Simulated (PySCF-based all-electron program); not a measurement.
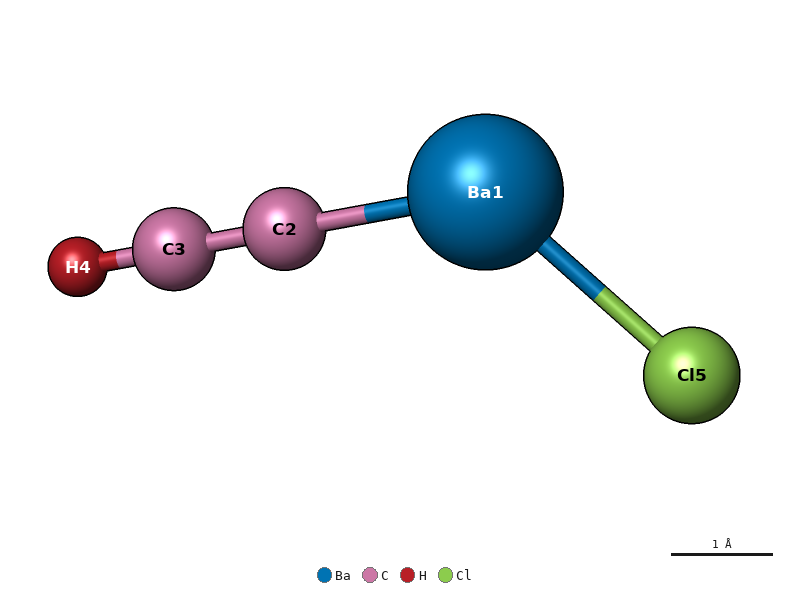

(Drawn from a calculation with PySCF-based all-electron program.)

The view is orthographic, and the bar gives the scale. Geometry: a fixed input geometry, not necessarily a minimum.

Write Cartesian coordinates in Å in the frame of the picture: x to the right, y up, z towards the viewer, origin at the mean of the atomic positions.

```xyz
5
C2HBaCl
Ba   1.42   0.70   0.83
C   -0.58   0.33  -0.10
C   -1.67   0.13  -0.60
H   -2.63  -0.04  -1.05
Cl   3.46  -1.12   0.92
```
